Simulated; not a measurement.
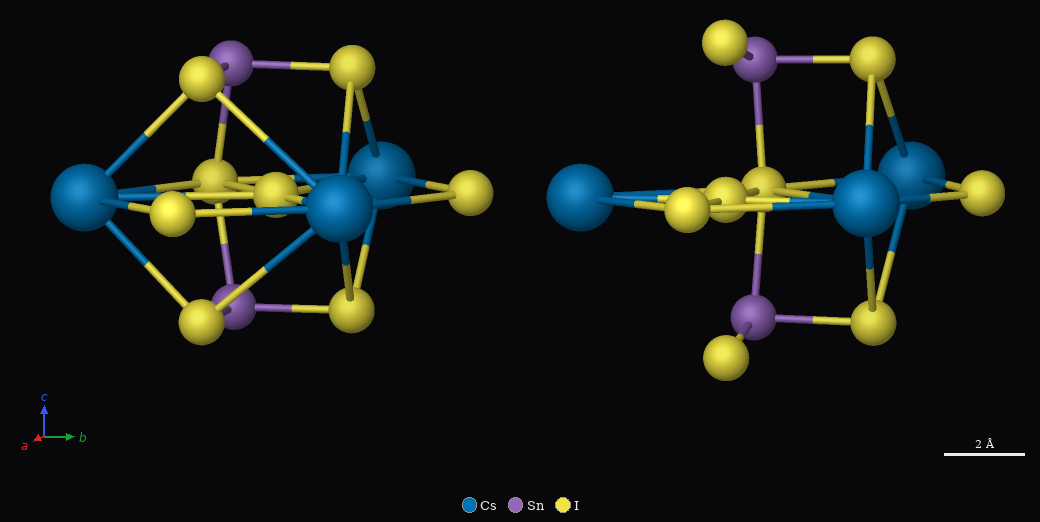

Two geometries of a defect cell of composition Cs$_{8}$Sn$_{8}$I$_{25}$ (cell charge +1), drawn at one scale. One is the start of a relaxation, the other its converged end. The picture is a ball-and-stick view of the atoms within 5.0 Å of the atom that moves most (axes of the cell of the calculation (origin shifted)), seen slightly off an axis.

Theory: DFT, PBEsol, PAW, plane waves. Set-up: plane-wave cutoff 420 eV; k-point mesh 1 × 1 × 1; mesh shifted by (0.25, 0.25, 0.25); no spin polarisation; atoms relaxed in a fixed cell; force threshold 0.03 eV/Å; at most 80 steps.

Which one is relaxed?

The right one is the relaxed one. The atom that moves furthest is an I atom (1.97 Å along [1 −1 0]). By element the largest moves are I 1.97 Å, Cs 0.68 Å, Sn 0.27 Å. The cell doesn't change. Near-neighbour distances that change, for instance: Cs–I 4.914 → 6.929 Å, I–I 4.825 → 2.934 Å, Cs–I 6.182 → 4.832 Å, Cs–I 4.355 → 5.569 Å. Bond angles that change, for instance: Cs–I–I 178.4° → 91.8°. The energy falls by 1.850 eV per cell of the calculation in 25 geometry steps. The largest force component goes from 0.78 to 0.024 eV/Å.

Limits of the set-up: the cell is charged, on a uniform background, and energies carry no finite-size correction.

The PBEsol relaxation behind this (41 atoms in its input) took 49 s (wall time) on one NVIDIA GB300 GPU, with 8 threads of Arm Neoverse V2. Command: `dft run in.yaml --threads 8 --pin off --max-ram 118750MiB --runs-dir r --events-out ev --progress --plain --backend cuda --devices 0,`. The host was shared with other jobs. The program was a development build.
